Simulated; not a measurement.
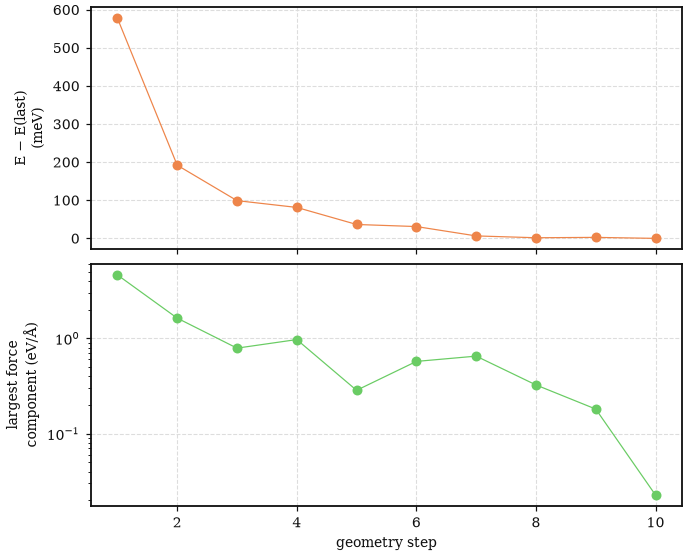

History of a geometry optimisation.

```
crystal:
  periodic: [false, false, false]
  atoms:
    - {symbol: B, position_ang: [-1.273048, 0.546134, -0.071926]}
    - {symbol: C, position_ang: [0.072844, 0.014043, -0.077450]}
    - {symbol: C, position_ang: [1.222100, -0.386036, -0.180358]}
    - {symbol: H, position_ang: [-2.246572, 0.562850, 0.596544]}
    - {symbol: H, position_ang: [-1.378947, 1.506771, -0.695193]}
basis:
  gaussian: {orbitals: def2-SVP}
magnetization: {spin_polarized: true, initial_magnetization: 1}
hamiltonian: {xc: pbe, dispersion: d4}
relax: {f_tol: 0.03, max_steps: 250}
```

Command:
```bash
dft run in.yaml --threads 2 --pin off --events-out ev --progress --plain --max-ram 4352MiB
```

> How did it end, and what did it gain?

The optimisation met its thresholds at geometry 10, counting the start as the first. The energy fell by about 580 meV from the first step to the last. The largest force on an atom goes from about 4.6 eV/Å at the start to 0.023 eV/Å at the end.

> By which step was nine tenths of the energy gained?

By step 5 of 10.

Cost: the run behind this (5 atoms in its input) took 7 s (wall time) on 2 threads of Intel Xeon 6975P-C. The host was shared, and the program was a development build.
